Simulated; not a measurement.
# 1T-PtSe₂ monolayer: how its atoms lie

1T-PtSe₂ monolayer; a = 3.707 Å in the plane. Cell and atoms were relaxed with PBE with D3(BJ) dispersion.

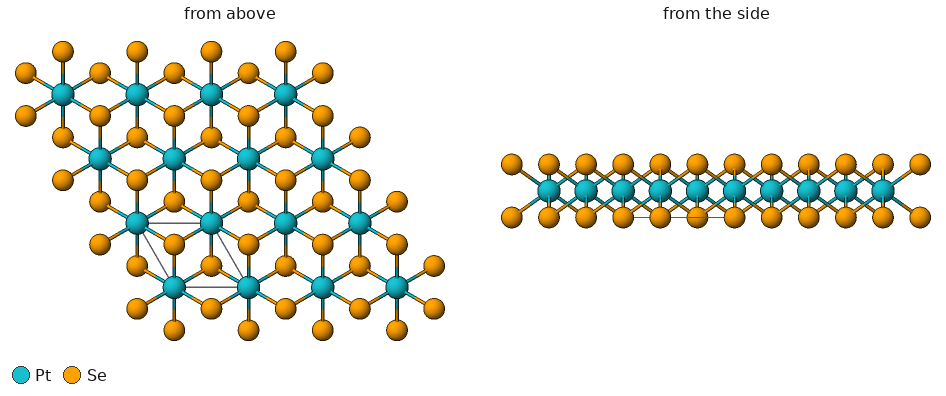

From bottom to top the planes hold Se, Pt, Se, and the layer measures 2.65 Å from the lowest to the highest nuclei. Each Pt has six Se neighbours, 2.52 Å away, at the corners of an octahedron. Seen from above, the upper and lower neighbours of Pt show at different places, turned by about 60°, which tells the octahedron from a prism.

Cost of the run (cell relaxation, PBE-D3(BJ), PtSe2, 3 atoms, k-mesh 12×12×1, cutoff 420 eV): 17 s of wall time on 4 threads of AMD EPYC 7R13 (Zen 3), shared host.
